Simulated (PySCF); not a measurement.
**Geometry relaxation of CH4GaO (charge +1)**

CH4GaO, charge +1, computed with PBE0-D3(BJ)/def2-TZVPD geometry optimisation, gas phase (PySCF 2.14.0).

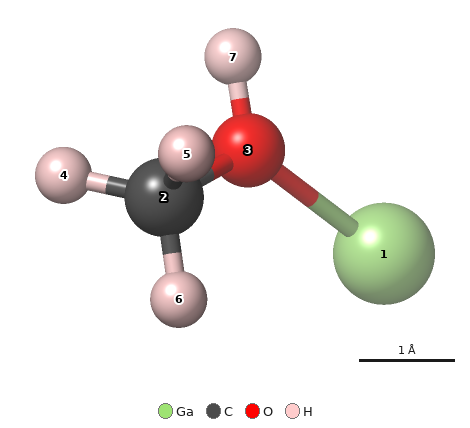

The starting structure (ball-and-stick view, seen at a tilt; atoms are numbered from 1 in the order of the input). Sticks mark near contacts. Bond lengths as drawn: C–H 1.08 to 1.12 Å, C–O 1.44 Å, Ga–O 2.20 Å and H–O 1.00 Å.

**Input**
```
{"job": {"xc": "PBE0", "basis": "def2-TZVPD", "d3": "d3bj", "grid": 3, "kind": "geom", "shake": 0.01}, "charge": 1, "multiplicity": 1, "parts": [{"atoms": "0-0", "charge": 1, "multiplicity": 1}, {"atoms": "1-6", "charge": 0, "multiplicity": 1}]}
Ga     0.459746     0.233226    -0.358642
C      1.031917     3.465801     0.080372
O      1.479218     2.100585     0.201819
H      1.741615     4.034329    -0.570823
H      0.980547     3.932526     1.054333
H      0.039529     3.441507    -0.363926
H      2.394781     2.137978     0.601655
```

The first line tells a small driver script what to run in PySCF; the rest is the geometry in Å.

Machine: 1 CPU thread, shared host.

Run as:
```bash
OMP_NUM_THREADS=1 python <driver script> task.json out
```

**The program's output**
```
step   0  E = -2040.02035798  max force = 0.030429
step   1  E = -2040.02226065  max force = 0.010144
step   2  E = -2040.02245417  max force = 0.001766
step   3  E = -2040.02248156  max force = 0.001317
step   4  E = -2040.02253269  max force = 0.000260
step   5  E = -2040.02253612  max force = 0.000240
optimisation converged
```

**Trajectory as extended XYZ (Å, eV, eV/Å), 6 frames, from step=0 to step=5**
```
7
Properties=species:S:1:pos:R:3:forces:R:3 step=0 energy=-55511.78145
Ga    0.4597    0.2332   -0.3586    0.0889   0.1636   0.0489
C     1.0319    3.4658    0.0804    0.4111   0.5845  -0.7976
O     1.4792    2.1006    0.2018    1.5647  -0.0571   0.7109
H     1.7416    4.0343   -0.5708   -0.6624  -0.4665   0.4225
H     0.9806    3.9325    1.0543   -0.0406   0.0468   0.2981
H     0.0395    3.4415   -0.3639    0.0076   0.0753  -0.0771
H     2.3948    2.1380    0.6017   -1.3694  -0.3467  -0.6057
7
Properties=species:S:1:pos:R:3:forces:R:3 step=1 energy=-55511.83322
Ga    0.7846    0.5029   -1.0882    0.0231   0.0064   0.0106
C     1.0027    3.4481    0.1923   -0.0954  -0.1069   0.1371
O     1.5457    2.1010    0.1407   -0.5216   0.0773  -0.4266
H     1.7493    4.1548   -0.1497    0.1365   0.1015  -0.0700
H     0.6890    3.6751    1.2112   -0.0129  -0.0172  -0.0466
H     0.1378    3.4743   -0.4693    0.0141  -0.0074   0.0005
H     2.2188    1.9896    0.8078    0.4563  -0.0539   0.3950
7
Properties=species:S:1:pos:R:3:forces:R:3 step=2 energy=-55511.83849
Ga    0.7923    0.4915   -1.0883    0.0154   0.0076   0.0072
C     1.0000    3.4500    0.1952    0.0203   0.0238  -0.0150
O     1.5313    2.0997    0.1372    0.0008  -0.0184   0.0908
H     1.7577    4.1527   -0.1495   -0.0188  -0.0092   0.0092
H     0.6870    3.6766    1.2130   -0.0055  -0.0062  -0.0044
H     0.1359    3.4838   -0.4665    0.0074   0.0093  -0.0075
H     2.2238    1.9914    0.8038   -0.0197  -0.0069  -0.0802
7
Properties=species:S:1:pos:R:3:forces:R:3 step=3 energy=-55511.83923
Ga    0.7960    0.4880   -1.0865    0.0094   0.0038   0.0027
C     0.9992    3.4508    0.1963    0.0133   0.0186  -0.0181
O     1.5253    2.0982    0.1393   -0.0081  -0.0065   0.0677
H     1.7594    4.1509   -0.1472   -0.0082  -0.0074   0.0096
H     0.6851    3.6781    1.2135   -0.0043  -0.0049   0.0027
H     0.1366    3.4888   -0.4671    0.0062  -0.0003  -0.0070
H     2.2263    1.9910    0.7965   -0.0083  -0.0033  -0.0576
7
Properties=species:S:1:pos:R:3:forces:R:3 step=4 energy=-55511.84063
Ga    0.8042    0.4809   -1.0804   -0.0086  -0.0084  -0.0092
C     0.9959    3.4533    0.2007   -0.0029  -0.0055  -0.0122
O     1.5045    2.0935    0.1502   -0.0037  -0.0075   0.0054
H     1.7672    4.1431   -0.1374    0.0042   0.0037   0.0088
H     0.6755    3.6835    1.2151   -0.0015   0.0043   0.0027
H     0.1412    3.4997   -0.4719   -0.0009   0.0017   0.0002
H     2.2395    1.9917    0.7685    0.0134   0.0117   0.0044
7
Properties=species:S:1:pos:R:3:forces:R:3 step=5 energy=-55511.84072
Ga    0.8028    0.4798   -1.0801   -0.0076  -0.0052  -0.0058
C     0.9955    3.4531    0.2012    0.0007  -0.0057  -0.0025
O     1.5025    2.0925    0.1525    0.0005  -0.0030   0.0013
H     1.7685    4.1421   -0.1346    0.0030   0.0015   0.0042
H     0.6732    3.6843    1.2149   -0.0015   0.0010   0.0016
H     0.1422    3.5008   -0.4733    0.0010  -0.0010  -0.0010
H     2.2433    1.9931    0.7644    0.0040   0.0123   0.0021
```

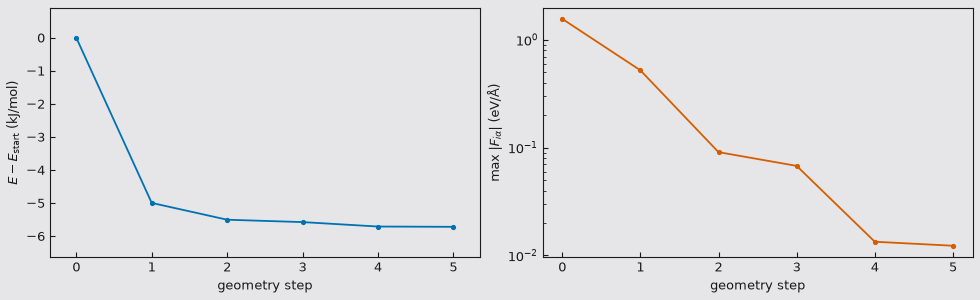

Progress of the relaxation, step by step (steps are counted from 0).

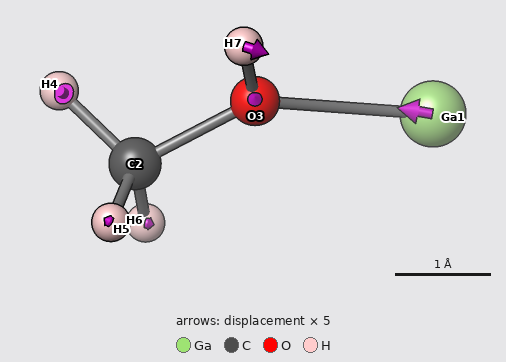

The starting structure with the displacements as pink arrows, magnified 5 times (ball-and-stick view, seen at a tilt). The two geometries are laid on each other by the best rigid fit. Ga1 moves most after the best rigid fit: 0.079 Å. Largest moves by element: Ga 0.079 Å, H 0.058 Å, O 0.028 Å, C 0.009 Å. Among the contacts that change: Ga1–O3 2.200 → 2.147 Å, O3–H7 1.000 → 0.966 Å, C2–H4 1.118 → 1.089 Å, C2–O3 1.442 → 1.453 Å. Among the angles that change: C2–O3–H7 106.4° → 110.0°, Ga1–O3–C2 129.7° → 127.5°. Over 5 geometry steps the energy falls by 5.72 kJ/mol. The largest force component goes from 1.6 to 0.012 eV/Å. (Atoms are counted from 1 in the order of the input.)

**Results in brief**

- outcome: converged
- total energy: −2040.022536 hartree
- point group: C1
- wall time: 99 s
- peak memory: 0.63 GiB

Hardware: one thread of Arm Neoverse N1. The machine was shared with other jobs.
